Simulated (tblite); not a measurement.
# C4H9 (charge −1): frequency calculation

System: C4H9, charge −1, SMILES C[CH-]CC.
Method: GFN2-xTB harmonic vibrations, gas phase (tblite 0.8.0).

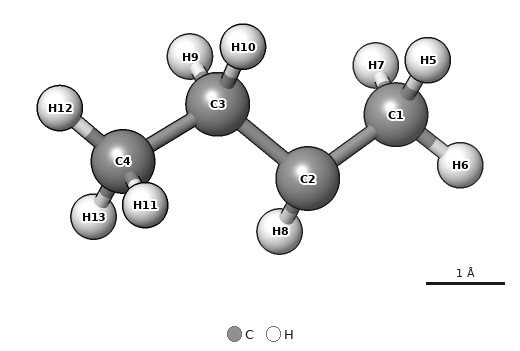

*The structure as given in the input (ball-and-stick view, seen at a tilt; atoms are numbered from 1 in the order of the input).*

The input
```
{"job": {"kind": "ir", "xc": "GFN2-xTB", "basis": "xTB"}, "charge": -1, "multiplicity": 1}
C      1.837923    -0.504657     0.360901
C      0.437129     0.031273     0.648722
C     -0.420927    -0.226827    -0.590984
C     -1.867642     0.219238    -0.384497
H      2.321669     0.089091    -0.429173
H      2.474345    -0.431173     1.252518
H      1.906839    -1.574858     0.014956
H      0.014946    -0.639204     1.460677
H     -0.451408    -1.299061    -0.947813
H     -0.005568     0.344610    -1.439388
H     -1.890994     1.269218    -0.095289
H     -2.474228     0.091736    -1.289668
H     -2.327527    -0.357930     0.418566
```

The first line tells a small driver script what to run in tblite; the rest is the geometry in Å.

Command:
```bash
OMP_NUM_THREADS=1 python <driver script> task.json out
```

Output
```
mode    cm-1     km/mol
  1     116.3      9.84
  2     207.0      0.18
  3     253.5      7.03
  4     263.1      8.10
  5     420.2      3.28
  6     784.5     50.13
  7     813.2      1.84
  8     887.4      2.80
  9     963.0      5.33
 10     978.2      9.11
 11    1009.7      5.70
 12    1068.9      3.12
 13    1107.8     19.06
 14    1196.4      4.11
 15    1259.9     15.33
 16    1306.6     94.57
 17    1367.1      8.10
 18    1388.1      0.78
 19    1396.0     70.63
 20    1511.5      2.81
 21    1513.9     33.37
 22    1525.9      3.11
 23    1529.5     22.06
 24    1544.5     17.65
 25    2399.9    343.72
 26    2430.2    522.21
 27    2500.6    693.08
 28    2813.6    102.83
 29    2852.4    281.95
 30    2890.3    417.15
 31    2894.3     20.04
 32    2982.1    110.27
 33    3002.0     74.13
ZPE 294.148  H(298)-E 311.850  G(298)-E 220.805 kJ/mol  S 305.37 J/(mol K)
```

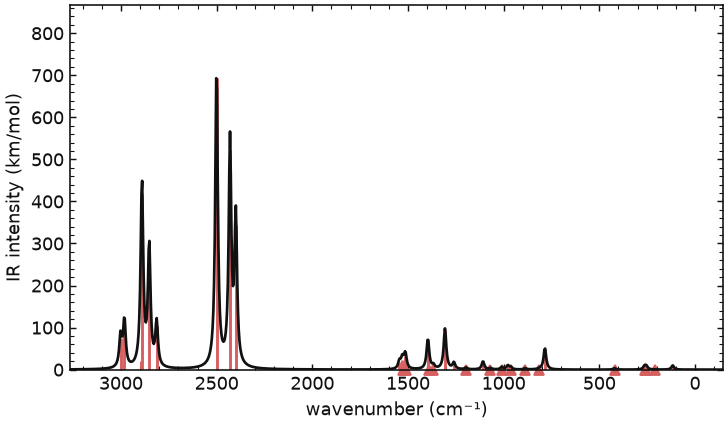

*Harmonic infrared spectrum, unscaled: sticks (degenerate modes added up, dark ones marked on the axis) with a Lorentzian envelope of 16 cm⁻¹ full width, scaled to the tallest stick.*

33 modes from 116 to 3002 cm⁻¹, none imaginary. The strongest line is at 2501 cm⁻¹ (693 km/mol).

Summary

- outcome: converged
- total energy: −360.0173 eV
- zero-point energy: 70.3030 kcal/mol
- hardware: 1 CPU thread, shared host
- peak memory: 0.44 GiB

Timing: the GFN2-xTB harmonic vibrations run behind this (13 atoms in its input) took 0.24 s (wall time) on one thread of AMD EPYC 7B13. The machine was shared, so the time is rough.
